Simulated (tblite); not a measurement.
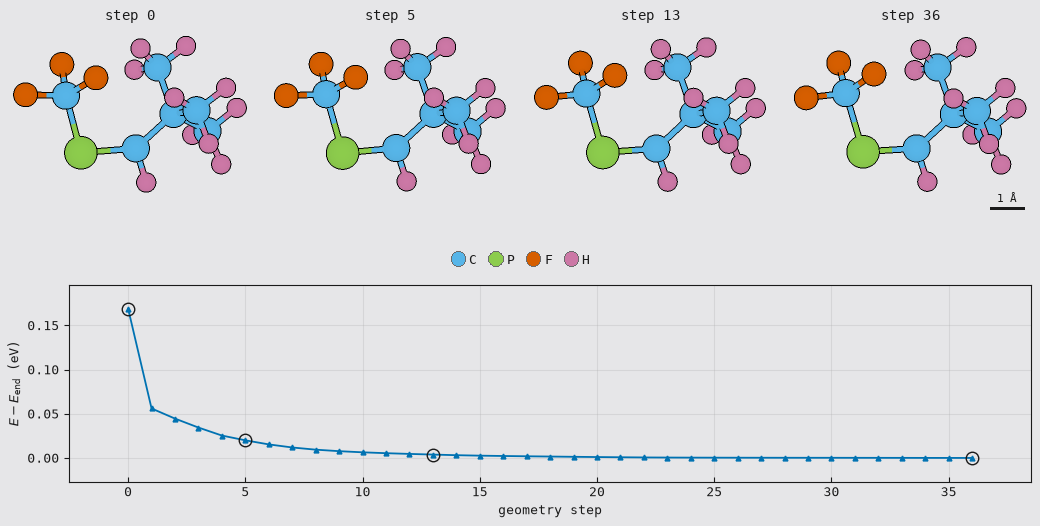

Frames of a relaxation of C₆H₁₀F₃P, marked on the history of the run. A ball-and-stick model, seen at a tilt.

Theory: tblite, GFN2-xTB geometry optimisation, gas phase. 

### What happens along the run?

The atom that moves furthest after the best rigid fit is an F atom (0.13 Å). Largest moves by element: F 0.13 Å, C 0.08 Å, P 0.07 Å, H 0.05 Å. Near-neighbour distances that change, for instance: C–P 1.855 → 1.916 Å, C–P 1.713 → 1.671 Å, C–F 1.368 → 1.344 Å, C–H 1.106 → 1.089 Å. Among the angles between lasting bonds that change: P–C–F 112.8° → 107.1°, C–P–C 104.9° → 107.4°, H–C–H 105.2° → 107.4°. The energy falls by 0.169 eV in 36 geometry steps. Cost: 0.49 s on 1 thread of Intel(R) Xeon(R) Platinum 8259CL CPU @ 2.50GHz, on a shared host. From step 0 to 5: the P atom moves most (0.05 Å), energy −0.149 eV. From step 5 to 13: an F atom moves most (0.06 Å), energy −0.016 eV. From step 13 to 36: an F atom moves most (0.05 Å), energy −0.004 eV.
